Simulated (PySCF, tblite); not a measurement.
# C₃HF₄O₂−, a complex of two parts as drawn: infrared bands, NMR shifts, interaction energy, spin-spin couplings, core binding energies and electronic excitations

Aim: the infrared bands, NMR shifts, interaction energy, spin-spin couplings, core binding energies and electronic excitations of `FC(F)=C(F)F` with `O=C[O-]`.

Programs: tblite 0.8.0 and PySCF 2.14.0. All values are calculated, for the isolated system unless a continuum is named. Atoms count from 0, parts from 1.

1 further run of the same task is left out (it didn't finish).

### Step 1. The system as given

10 atoms, charge -1, multiplicity 1; geometry: rigid parts in contact. Parts: 1 = atoms 0–5, `FC(F)=C(F)F`, charge 0; 2 = atoms 6–9, `O=C[O-]`, charge -1.

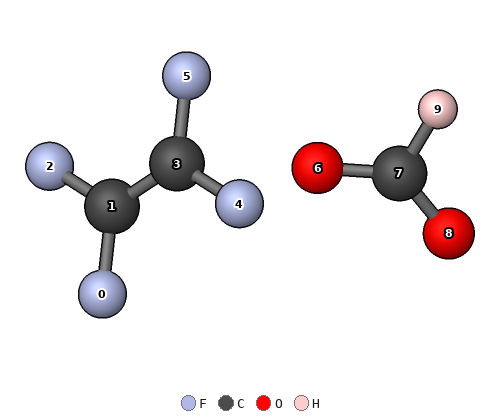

The starting geometry (fluorine light blue, carbon dark grey, oxygen red, hydrogen pink), atoms numbered.

### Step 2. Search for minima with GFN2-xTB

The job: settings as JSON, then the geometry in Å.

```
{"job": {"kind": "dock", "xc": "GFN2-xTB", "basis": "xTB"}, "charge": -1, "multiplicity": 1, "parts": [{"atoms": "0-5", "charge": 0, "multiplicity": 1}, {"atoms": "6-9", "charge": -1, "multiplicity": 1}]}
F      0.223139     1.654916     0.612045
C      0.392032     0.532678    -0.062748
F      1.430043     0.590990    -0.876626
C     -0.392054    -0.532693     0.062759
F     -1.430216    -0.590887     0.876425
F     -0.222942    -1.655003    -0.611855
O     -2.475280    -0.158061    -1.418303
C     -3.686821    -0.316420    -1.557834
O     -4.622532     0.481266    -1.534780
H     -4.012253    -1.444474    -1.750754
```

Method: GFN2-xTB search for minima from random contacts, gas phase.

Launch:

```bash
> OMP_NUM_THREADS=1 python cluster_run.py task.json out
```

One launch serves the whole session: the jobs run in the order shown.

The program printed:

```text
step      E/eV     max force
  0    -929.80103    1.022
  1    -929.82755    0.847
  2    -929.85176    0.759
  3    -929.88113    0.513
  4    -929.89845    0.302
  5    -929.90360    0.236
  6    -929.90954    0.231
  7    -929.91433    0.264
  8    -929.92762    0.453
  9    -929.94988    0.583
 10    -929.98428    0.730
 11    -930.02293    0.786
 12    -930.06195    0.539
 13    -930.08375    0.485
 14    -930.10134    0.576
 15    -930.11690    0.484
 16    -930.13423    0.332
 17    -930.15020    0.472
 18    -930.17539    0.676
 19    -930.20137    0.661
 20    -930.22477    0.478
 21    -930.24818    0.427
 22    -930.29531    1.217
 23    -930.23277    0.957
 24    -930.29207    1.626
 25    -930.25195    0.505
 26    -930.27731    2.054
 27    -930.26156    0.609
 28    -930.26261    0.396
 29    -930.26404    0.310
 30    -930.26552    0.502
 31    -930.26831    0.476
 32    -930.27184    0.421
 33    -930.27404    0.474
 34    -930.27729    0.451
 35    -930.27944    0.434
 36    -930.27958    0.423
 37    -930.27952    0.412
 38    -930.27962    0.426
 39    -930.27968    0.430
 40    -930.28001    0.441
 41    -930.28059    0.447
 42    -930.28189    0.440
 43    -930.28389    0.408
 44    -930.28633    0.367
 45    -930.28882    0.339
 46    -930.29212    0.334
 47    -930.29916    0.378
 48    -930.35676    1.154
 49    -930.38365    0.956
 50    -930.30271    1.533
 51    -930.44607    0.533
 52    -930.30936    2.911
 53    -930.47965    0.466
 54    -930.49188    0.425
 55    -930.50640    0.570
 56    -930.50995    0.409
 57    -930.51556    0.408
 58    -930.52323    0.425
 59    -930.53013    0.366
 60    -930.54009    0.282
 61    -930.54698    0.288
 62    -930.55152    0.250
 63    -930.55499    0.240
 64    -930.55937    0.260
 65    -930.56401    0.279
 66    -930.56882    0.313
 67    -930.57449    0.253
 68    -930.58345    0.379
 69    -930.59559    0.493
 70    -930.60924    0.563
 71    -930.62181    0.410
 72    -930.62470    0.551
 73    -930.62948    0.442
 74    -930.63111    0.190
 75    -930.63212    0.113
 76    -930.63340    0.096
 77    -930.63375    0.065
 78    -930.63405    0.044
 79    -930.63421    0.035
 80    -930.63434    0.035
 81    -930.63446    0.032
 82    -930.63459    0.040
 83    -930.63475    0.042
 84    -930.63498    0.044
 85    -930.63532    0.055
 86    -930.63586    0.068
 87    -930.63658    0.075
 88    -930.63730    0.089
 89    -930.63791    0.074
 90    -930.63825    0.053
 91    -930.63835    0.029
 92    -930.63840    0.014

distinct minima (kcal/mol above the one taken): 0.00 0.82
by PBE0-D3(BJ)/def2-SVP single points: 0.00 2.38
binding energy -28.096 kcal/mol
```

The steps of the relaxation: (the energy doesn't fall at every step)

```
step  energy from step 0 (eV)  largest force (eV/Å)
   0                   0.0000                1.0228
   3                  -0.0801                0.5131
   6                  -0.1085                0.2307
   9                  -0.1489                0.5826
  12                  -0.2609                0.5390
  15                  -0.3159                0.4837
  18                  -0.3744                0.6757
  21                  -0.4472                0.4263
  24                  -0.4910                1.6258
  27                  -0.4605                0.6084
  30                  -0.4645                0.5022
  33                  -0.4730                0.4745
  36                  -0.4786                0.4230
  39                  -0.4787                0.4293
  42                  -0.4809                0.4400
  45                  -0.4878                0.3385
  48                  -0.5557                1.1532
  51                  -0.6450                0.5332
  54                  -0.6909                0.4245
  57                  -0.7145                0.4078
  60                  -0.7391                0.2821
  63                  -0.7540                0.2403
  66                  -0.7678                0.3129
  69                  -0.7946                0.4935
  72                  -0.8237                0.5503
  75                  -0.8311                0.1130
  78                  -0.8330                0.0434
  81                  -0.8334                0.0320
  84                  -0.8340                0.0436
  87                  -0.8356                0.0751
  90                  -0.8372                0.0532
  92                  -0.8374                0.0143
```

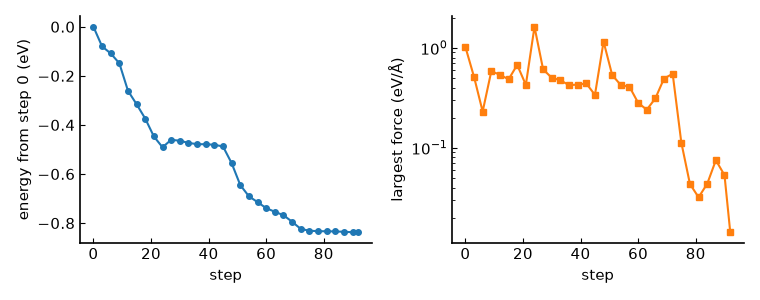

Energy and force, step by step.

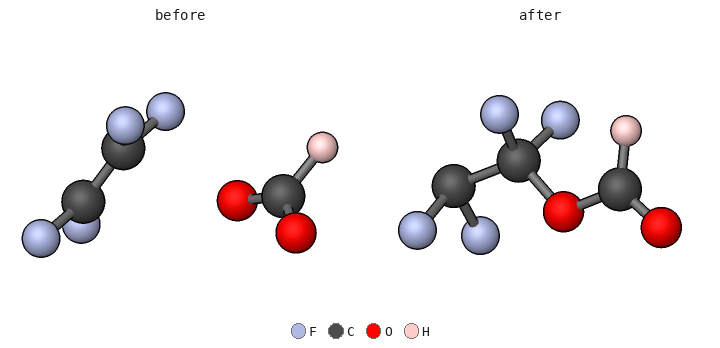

The geometry before (left) and after (right).

Close pairs (by a distance rule), those that changed most:

```
 bond  before (Å)  after (Å)  change (Å)
C3–O6       2.583      1.417      -1.167
C1–C3       1.329      1.519      +0.190
C1–F2       1.320      1.427      +0.107
F0–C1       1.320      1.427      +0.106
O6–C7       1.230      1.320      +0.091
C7–H9       1.190      1.111      -0.079
C3–F4       1.320      1.370      +0.050
C3–F5       1.320      1.370      +0.050
```

Bonds that formed: C3–O6.

Contacts between the parts in the structure taken on (a selection, picked against the atoms' radii; other short pairs can be missing):

| atoms | distance (Å) | kind (by distance and angle) | angle (°) |
| --- | --- | --- | --- |
| C3···O6 | 1.42 | bonding distance | – |

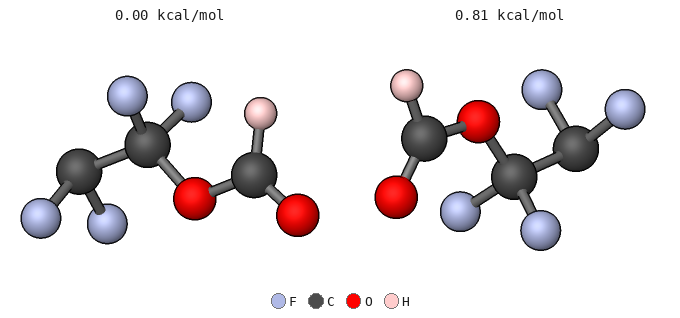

The minima found from 4 starts, with xTB energies counted from the lowest.

### Step 3. Infrared spectrum: GFN2-xTB

The job: settings as JSON, then the geometry in Å.

```
{"job": {"kind": "ir", "xc": "GFN2-xTB", "basis": "xTB"}, "charge": -1, "multiplicity": 1, "parts": [{"atoms": "0-5", "charge": 0, "multiplicity": 1}, {"atoms": "6-9", "charge": -1, "multiplicity": 1}]}
F     -0.033247     1.509634     0.574260
C      0.314379     0.262526    -0.025172
F      0.793819     0.657605    -1.309759
C     -1.018565    -0.409423    -0.307599
F     -1.614193    -0.789763     0.866490
F     -0.819859    -1.599516    -0.956471
O     -1.992834     0.304134    -1.048567
C     -3.150095    -0.284911    -1.287768
O     -4.044215     0.221689    -1.899692
H     -3.232075    -1.309663    -0.867394
```

With the program's defaults for keys left out, this is: GFN2-xTB harmonic vibrations, gas phase.

The program printed:

```text
mode    cm-1     km/mol
  1      55.7      0.68
  2      67.9      1.80
  3     108.4      2.89
  4     142.7     12.62
  5     186.1     14.31
  6     242.6      2.59
  7     325.2      2.22
  8     381.2      0.05
  9     435.2     18.82
 10     477.1      4.39
 11     508.7      3.82
 12     592.6      7.58
 13     641.6     83.61
 14     838.1     98.77
 15     862.3    153.73
 16     880.8    471.91
 17     956.1      2.69
 18     983.4    200.77
 19     984.4    286.18
 20    1111.5     12.44
 21    1203.8    399.22
 22    1430.0      9.32
 23    1789.5    505.08
 24    2753.0    129.42
```

The strongest bands and the atoms that carry them:

```
cm⁻¹  km/mol                      atoms
 862   153.7  C1 72 %, F2 13 %, F0 13 %
 881   471.9           O6 46 %, C3 41 %
 983   200.8  C1 42 %, C3 25 %, F2 13 %
 984   286.2  C3 60 %, F5 13 %, C1 13 %
1204   399.2  O6 35 %, C7 35 %, C3 19 %
1790   505.1           C7 60 %, O8 38 %
```

Strongest bands of the parts alone (cm⁻¹, km/mol): part 1: 414 (48), 1125 (444), 1250 (451); part 2: 1275 (458), 1832 (847), 1974 (802).

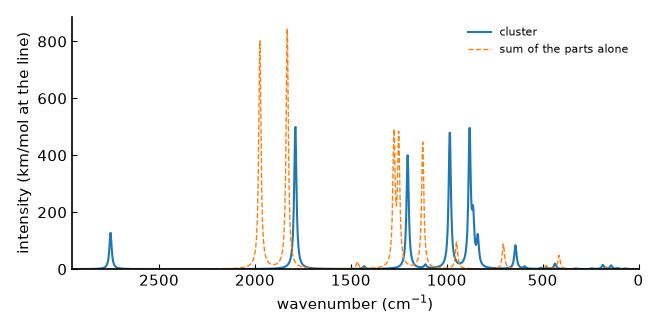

Infrared spectrum, unscaled, lines 14 cm⁻¹ wide, with the parts alone dashed.

On forming the cluster at 298.15 K and 1 atm (harmonic, kcal/mol): zero-point energy +1.52, all enthalpy terms beyond the electronic energy +1.19, −TΔS +11.05.

### Step 4. NMR shieldings: PBE0/pcSseg-1

Settings changed since step 3:

```diff
@@ -1,2 +1,2 @@
-{"job": {"kind": "ir", "xc": "GFN2-xTB", "basis": "xTB"}, "charge": -1, "multiplicity": 1, "parts": [{"atoms": "0-5", "charge": 0, "multiplicity": 1}, {"atoms": "6-9", "charge": -1, "multiplicity": 1}]}
+{"job": {"kind": "nmr", "xc": "PBE0", "basis": "pcSseg-1"}, "charge": -1, "multiplicity": 1, "parts": [{"atoms": "0-5", "charge": 0, "multiplicity": 1}, {"atoms": "6-9", "charge": -1, "multiplicity": 1}]}
 F     -0.033247     1.509634     0.574260
```

Method: GIAO PBE0/pcSseg-1 NMR shielding, non-relativistic, gas phase.

The program printed:

```text
coarse grid: 10400 points
cycle   1  E = -663.6205966385  dE =  1.424e+00  |g| = 1.296e+00  |ddm| = 2.918e+00
cycle   2  E = -663.0204871083  dE =  6.001e-01  |g| = 2.269e+00  |ddm| = 1.987e+00
cycle   3  E = -663.8862544495  dE = -8.658e-01  |g| = 3.350e-01  |ddm| = 1.488e+00
cycle   4  E = -663.9045911905  dE = -1.834e-02  |g| = 1.191e-01  |ddm| = 2.520e-01
cycle   5  E = -663.9068556153  dE = -2.264e-03  |g| = 2.433e-02  |ddm| = 7.063e-02
cycle   6  E = -663.9069554840  dE = -9.987e-05  |g| = 9.190e-03  |ddm| = 2.175e-02
cycle   7  E = -663.9069684531  dE = -1.297e-05  |g| = 2.343e-03  |ddm| = 6.567e-03
cycle   8  E = -663.9069693963  dE = -9.432e-07  |g| = 4.894e-04  |ddm| = 1.912e-03
final grid: 107832 points
cycle   9  E = -664.0091399965  dE = -4.359e-05  |g| = 1.264e-02  |ddm| = 2.540e-02
cycle  10  E = -664.0091004694  dE =  3.953e-05  |g| = 1.994e-02  |ddm| = 1.845e-02
cycle  11  E = -664.0091671267  dE = -6.666e-05  |g| = 1.802e-03  |ddm| = 1.100e-02
cycle  12  E = -664.0091676454  dE = -5.187e-07  |g| = 6.264e-04  |ddm| = 1.354e-03
cycle  13  E = -664.0091677097  dE = -6.435e-08  |g| = 1.770e-04  |ddm| = 4.588e-04
cycle  14  E = -664.0091677148  dE = -5.051e-09  |g| = 4.695e-05  |ddm| = 1.385e-04
cycle  15  E = -664.0091677151  dE = -2.826e-10  |g| = 1.396e-05  |ddm| = 3.024e-05
converged SCF energy = -664.0091677151

GIAO shielding tensors (ppm)
atom      isotropic    diamagn.    paramagn.     s11        s22        s33       span
  0 F      351.416     475.297    -123.881    173.464    345.482    535.302    361.837
  1 C        7.966     238.589    -230.623    -53.109      1.599     75.408    128.517
  2 F      351.479     475.164    -123.684    173.094    345.691    535.653    362.559
  3 C       51.892     245.809    -193.917     39.810     45.365     70.501     30.691
  4 F      260.561     475.531    -214.970    178.239    257.714    345.731    167.492
  5 F      260.965     475.350    -214.385    178.830    258.299    345.765    166.935
  6 O       51.875     401.356    -349.481   -116.167     94.001    177.790    293.957
  7 C       18.534     243.649    -225.115    -77.274     52.192     80.684    157.959
  8 O     -111.999     395.053    -507.052   -438.916   -212.473    315.392    754.309
  9 H       22.793      26.152      -3.359     18.572     23.370     26.436      7.864

== part 1 alone, relaxed ==
coarse grid: 6520 points
cycle   1  E = -474.8496231163  dE =  1.103e+00  |g| = 8.192e-01  |ddm| = 2.330e+00
cycle   2  E = -474.7092024658  dE =  1.404e-01  |g| = 1.269e+00  |ddm| = 1.049e+00
cycle   3  E = -474.9572305020  dE = -2.480e-01  |g| = 5.586e-02  |ddm| = 6.732e-01
cycle   4  E = -474.9576477787  dE = -4.173e-04  |g| = 1.170e-02  |ddm| = 2.688e-02
cycle   5  E = -474.9576671854  dE = -1.941e-05  |g| = 2.414e-03  |ddm| = 7.854e-03
cycle   6  E = -474.9576684718  dE = -1.286e-06  |g| = 1.979e-04  |ddm| = 1.835e-03
final grid: 68832 points
cycle   7  E = -475.0180596504  dE = -3.402e-05  |g| = 5.317e-03  |ddm| = 1.369e-02
cycle   8  E = -475.0180541248  dE =  5.526e-06  |g| = 8.203e-03  |ddm| = 7.006e-03
cycle   9  E = -475.0180644744  dE = -1.035e-05  |g| = 2.367e-04  |ddm| = 3.989e-03
cycle  10  E = -475.0180644849  dE = -1.057e-08  |g| = 7.994e-05  |ddm| = 2.198e-04
cycle  11  E = -475.0180644861  dE = -1.179e-09  |g| = 9.735e-06  |ddm| = 5.538e-05
cycle  12  E = -475.0180644861  dE = -1.137e-11  |g| = 4.016e-06  |ddm| = 7.268e-06
converged SCF energy = -475.0180644861

GIAO shielding tensors (ppm)
atom      isotropic    diamagn.    paramagn.     s11        s22        s33       span
  0 F      309.601     470.867    -161.267    280.179    289.052    359.571     79.392
  1 C       30.313     248.381    -218.068      4.704     21.268     64.967     60.263
  2 F      309.603     470.868    -161.265    280.194    289.045    359.569     79.375
  3 C       30.316     248.381    -218.065      4.703     21.276     64.968     60.265
  4 F      309.611     470.867    -161.257    280.213    289.037    359.582     79.368
  5 F      309.606     470.867    -161.261    280.184    289.053    359.581     79.397

== part 2 alone, relaxed ==
coarse grid: 3880 points
cycle   1  E = -188.7396883753  dE =  4.763e-01  |g| = 1.037e+00  |ddm| = 1.786e+00
cycle   2  E = -188.4382328442  dE =  3.015e-01  |g| = 1.654e+00  |ddm| = 2.343e+00
cycle   3  E = -188.9360103249  dE = -4.978e-01  |g| = 7.818e-02  |ddm| = 1.631e+00
cycle   4  E = -188.9371250174  dE = -1.115e-03  |g| = 3.776e-02  |ddm| = 8.239e-02
cycle   5  E = -188.9374401409  dE = -3.151e-04  |g| = 5.103e-03  |ddm| = 3.433e-02
cycle   6  E = -188.9374460900  dE = -5.949e-06  |g| = 9.356e-04  |ddm| = 5.971e-03
final grid: 39000 points
cycle   7  E = -188.9750594705  dE =  2.360e-06  |g| = 9.983e-03  |ddm| = 1.016e-02
cycle   8  E = -188.9750351087  dE =  2.436e-05  |g| = 1.552e-02  |ddm| = 1.371e-02
cycle   9  E = -188.9750756116  dE = -4.050e-05  |g| = 6.337e-04  |ddm| = 8.687e-03
cycle  10  E = -188.9750756757  dE = -6.411e-08  |g| = 2.463e-04  |ddm| = 5.239e-04
cycle  11  E = -188.9750756864  dE = -1.068e-08  |g| = 4.488e-05  |ddm| = 1.671e-04
cycle  12  E = -188.9750756868  dE = -4.272e-10  |g| = 8.069e-06  |ddm| = 4.658e-05
converged SCF energy = -188.9750756868

GIAO shielding tensors (ppm)
atom      isotropic    diamagn.    paramagn.     s11        s22        s33       span
  0 O      -22.166     405.960    -428.126   -226.996      1.273    159.225    386.221
  1 C       26.309     245.010    -218.701    -72.726     50.771    100.881    173.607
  2 O      -22.175     405.960    -428.135   -227.013      1.269    159.220    386.233
  3 H       22.035      28.297      -6.262     16.225     21.550     28.331     12.105
```

Run time: 25 s. Hardware: 1 thread of Intel Xeon 6975P-C, shared host; peak memory 0.71 GiB.

Shifts follow as δ = σ(reference) − σ, with reference shieldings (ppm) from runs at the same level and on the same kind of geometry: ¹H TMS 31.72, ¹³C TMS 186.9, ¹⁹F CFCl3 170.9, ¹⁷O H2O 336.1. The references are single molecules in the gas phase, so shifts against H2O, NH3, PH3, H3PO4 or CFCl3 are not on the usual liquid scales and can be off by tens of ppm. Atoms listed in one row are averaged.

```csv
atoms,environment,σ (ppm),δ (ppm)
C1,"carbon bonded to C, 2 F",8.0,179.0
C7,"carbon bonded to 2 O, H",18.5,168.4
C3,"carbon bonded to C, 2 F, O",51.9,135.0
H9,hydrogen on a carbon bonded to 2 O,22.79,8.92
"F4, F5",fluorine bonded to C,260.8,-89.8
"F0, F2",fluorine bonded to C,351.4,-180.5
O8,oxygen bonded to C,-112.0,448.1
O6,oxygen bonded to 2 C,51.9,284.2
```

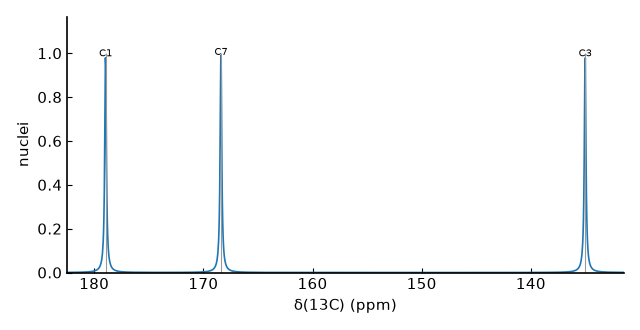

¹³C lines at the computed shifts, without couplings. Lines are broadened to a width of 0.18 ppm (Lorentzian).

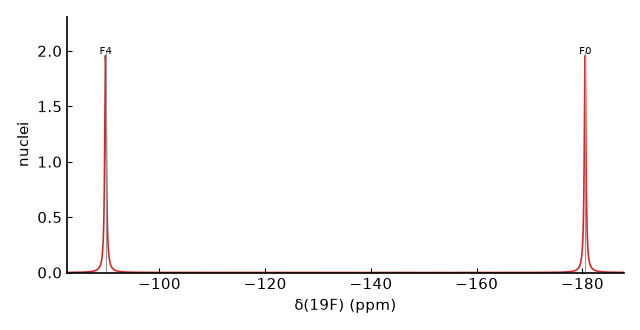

¹⁹F lines at the computed shifts, without couplings. Lines are broadened to a width of 0.36 ppm (Lorentzian).

Charges from the same density, by scheme (e):

```
 atoms  Mulliken    IAO  Hirshfeld  ESP fit
F0, F2     -0.41  -0.37      -0.23    -0.11
    C1      0.17   0.00      -0.22    -0.66
    C3      0.66   0.66       0.18     0.44
F4, F5     -0.33  -0.32      -0.13    -0.18
    O6     -0.41  -0.33      -0.12    -0.24
    C7      0.40   0.42       0.15     0.61
    O8     -0.42  -0.46      -0.30    -0.56
```

ESP fit charges:

```
atom  value (e)
  F0      -0.10
  C1      -0.66
  F2      -0.11
  C3       0.44
  F4      -0.18
  F5      -0.18
  O6      -0.24
  C7       0.61
  O8      -0.56
  H9      -0.01
```

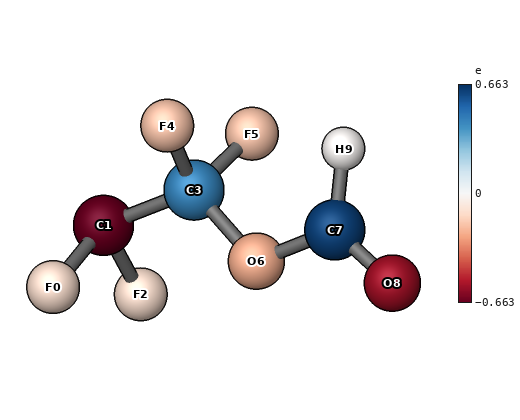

ESP fit charges, as colours on the atoms.

Mayer bond orders: F0–C1 0.82, C1–F2 0.82, C1–C3 1.03, C3–F4 0.91, C3–F5 0.91, O6–C7 1.12, C7–O8 2.00, C3–O6 0.85.

Against the parts alone, each relaxed by itself:

```
atom  σ alone (ppm)  σ in the cluster  shift on binding (ppm)
  O8         -22.18           -112.00                  +89.82
  O6         -22.17             51.87                  -74.04
  F4         309.61            260.56                  +49.05
  F5         309.61            260.96                  +48.64
  F2         309.60            351.48                  -41.88
  H9          22.04             22.79                   -0.76
```

(Continued in part 2 of 4.)
